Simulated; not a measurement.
LaFeAsH

```xyz
8
Lattice="4.0383 0.0000 0.0000 0.0000 4.0383 0.0000 0.0000 0.0000 8.7935" Properties=species:S:1:pos:R:3 pbc="T T T"
La    2.0192    0.0000    1.4506
La    0.0000    2.0192    7.3429
Fe    0.0000    0.0000    4.3967
Fe    2.0192    2.0192    4.3967
As    2.0192    0.0000    6.1294
As    0.0000    2.0192    2.6641
H     0.0000    0.0000    0.0000
H     2.0192    2.0192    0.0000
```

Space group P4/nmm; a generated structure, not necessarily the stable one; Hubbard U of 5.3 eV on Fe d only; spin-polarised.

Computed with an electronic-structure code, DFT PBE+U, scalar-relativistic, plane waves, PAW.

Core electrons are frozen (PAW), and the valence fields are smoothed inside the atomic spheres.

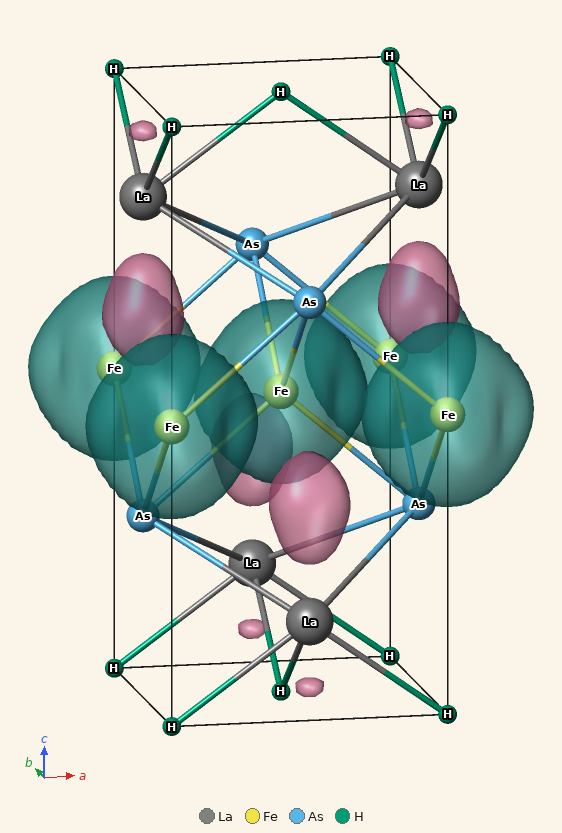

Figure 1. Isosurfaces of the spin density at +0.03 (teal) and −0.03 e/Å³ (pink), seen slightly off an axis. Sticks mark near contacts.

Where is the spin, and how is it ordered?

The spin density sits on Fe: +3.3 μB (×2) in one cell of 8 atoms, with smaller moments on La (up to −0.06 μB): parallel moments (a ferromagnetic arrangement) in this solution. The cell of the calculation (8 atoms) carries 6.1 μB of net spin moment.

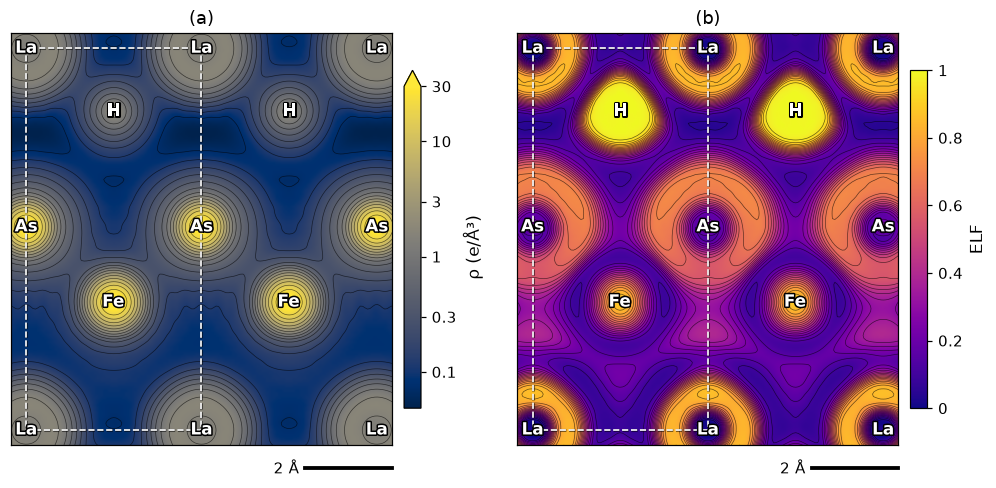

Figure 2. (a) valence pseudo-density; (b) ELF on the (100) plane of the conventional cell.

Describe what can be read from this map.

- Atoms in the plane: La, Fe, As and H.
- La–H (2.49 Å): the density is about 0.33 e/Å³ at the midpoint; the ELF climbs to about 1 towards the hydrogen.
- Fe–As (2.66 Å): ρ is about 0.3 e/Å³ halfway; the ELF is about 0.45 at the midpoint.
- Between the atoms the lowest density in this plane is 0.05 e/Å³.
- The features right at La and Fe lie inside the PAW spheres, where the map follows smoothed inner orbitals and isn't to be read closely.

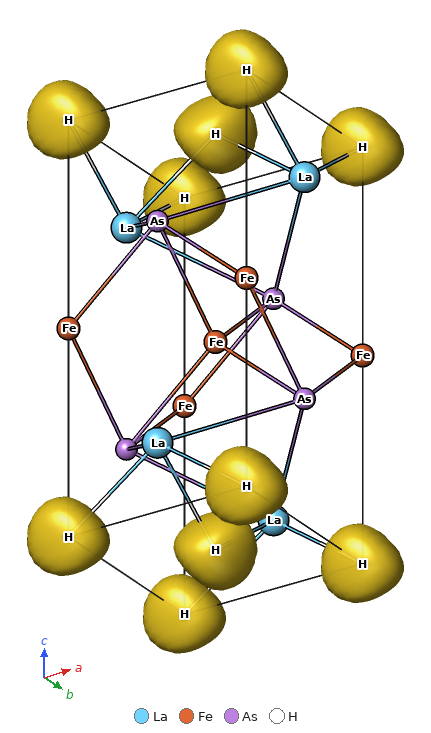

Figure 3. Isosurface of the ELF at 0.85 (yellow), seen at an oblique angle. Only the valence region is drawn (cores and ρ < 0.01 e/Å³ removed). Sticks mark near contacts.

Describe the localisation domains.

The ELF exceeds this value in two regions around hydrogen nuclei, counted in one cell of 8 atoms. Any copies at cell faces, edges or corners count once.

Metal or insulator at this level of theory?

It is metallic or semimetallic at this level of theory: no gap opens.

Run time: the PBE+U cell relaxation behind this (8 atoms in its input) took 7.7 min (wall time) on 4 threads of Intel Xeon at 2.5 GHz (Skylake/Cascade Lake), with a peak memory of 1.4 GiB. Command: `dft run input.yaml --threads 4 --pin off --max-ram 10240MiB --backend cpu --events-out ev --progress --plain --runs-dir out`. The host was shared, so the time is rough. The program was a development build.
